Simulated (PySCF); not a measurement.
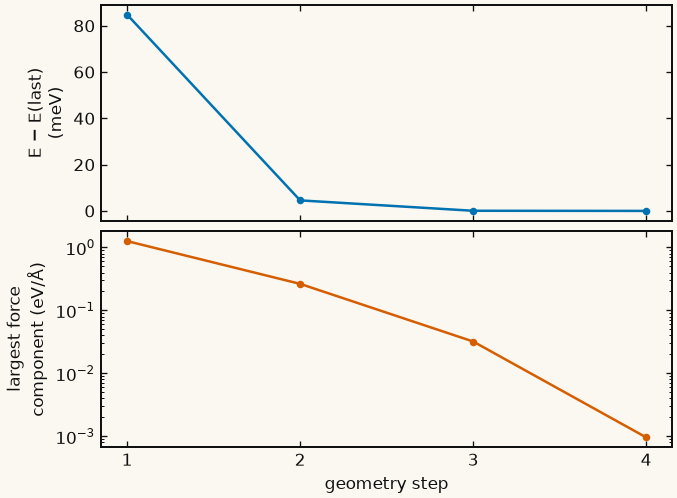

History of a geometry optimisation. BrF3 molecule; PySCF 2.14.0, RKS-based PBE0, Br def2-TZVP, F def2-TZVP; non-relativistic Hamiltonian; density fitting. The start has point group D3h, which is kept. A held symmetry can leave a saddle point.

The optimisation met its thresholds at geometry 4, counting the start as the first. The energy fell by about 85 meV from the first step to the last. The largest force component goes from about 1.3 eV/Å at the start to 10⁻³ eV/Å at the end.

Time and hardware: the PySCF run behind this (4 atoms in its input) took 5.9 s of wall time on 4 threads (processor not recorded).
